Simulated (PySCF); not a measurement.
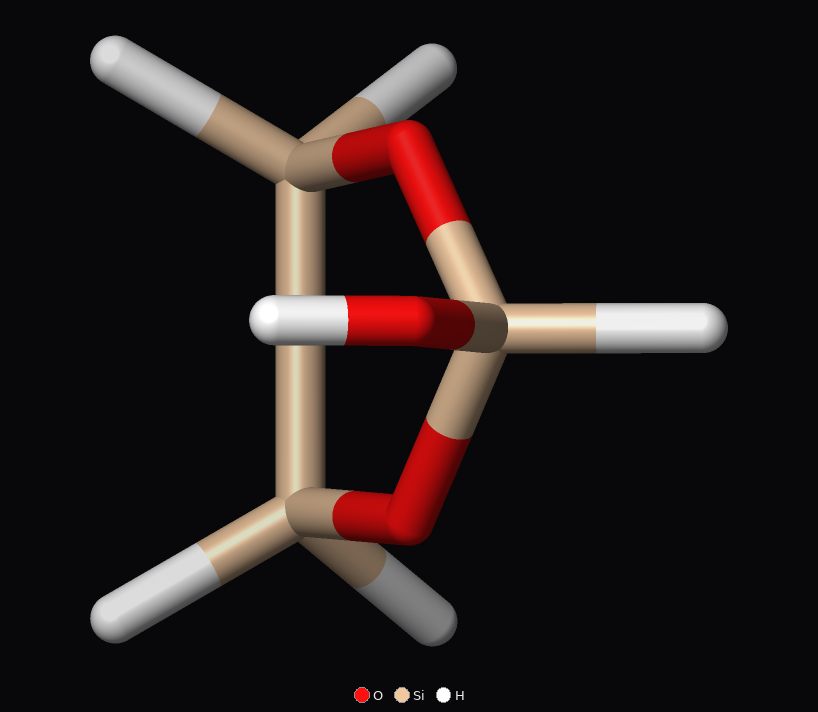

Rendered structure (stick style).

Computed geometry: GFN2-xTB optimisation. No frequency run is at hand to confirm it as a minimum.

**Give the formula.**

H₆O₃Si₃, 12 atoms: 6 hydrogen, 3 oxygen and 3 silicon.

**Which point group does it belong to?**

Cs.

**Name some functional groups or characteristic bonds that it holds.**

Among them: Si–H bond, Si–O bond.

**How many atoms are distinct by symmetry?**

8: 1 O, 1 Si, 2 O, 2 Si, 1 H, 1 H, 2 H, 2 H.

The TDDFT CAM-B3LYP/def2-SVPD run behind this (12 atoms in its input) needed 60 s of wall time on one thread of Arm Neoverse N1, with a peak memory of 0.84 GiB. The host was shared, so the time is rough.
